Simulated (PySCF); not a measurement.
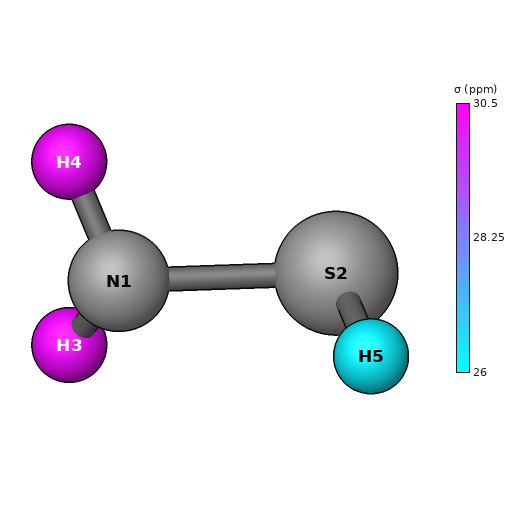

Atoms are coloured by their isotropic NMR shieldings (H only, the others grey). The geometry was computed by an optimisation with PBE0-D3(BJ)/def2-SVP. No frequency run is at hand to confirm it as a minimum. Level of theory: GIAO PBE0/pcSseg-1 NMR shielding, non-relativistic, IEF-PCM benzene (PySCF 2.14.0).

Give the isotropic NMR shieldings of the H atoms atom by atom.

```tsv
atom	σ (ppm)
H3	30.26
H4	30.25
H5	26.30
```

Run time: the PBE0/pcSseg-1 NMR shielding run behind this (5 atoms in its input) took 1.1 s on one thread (processor not recorded).
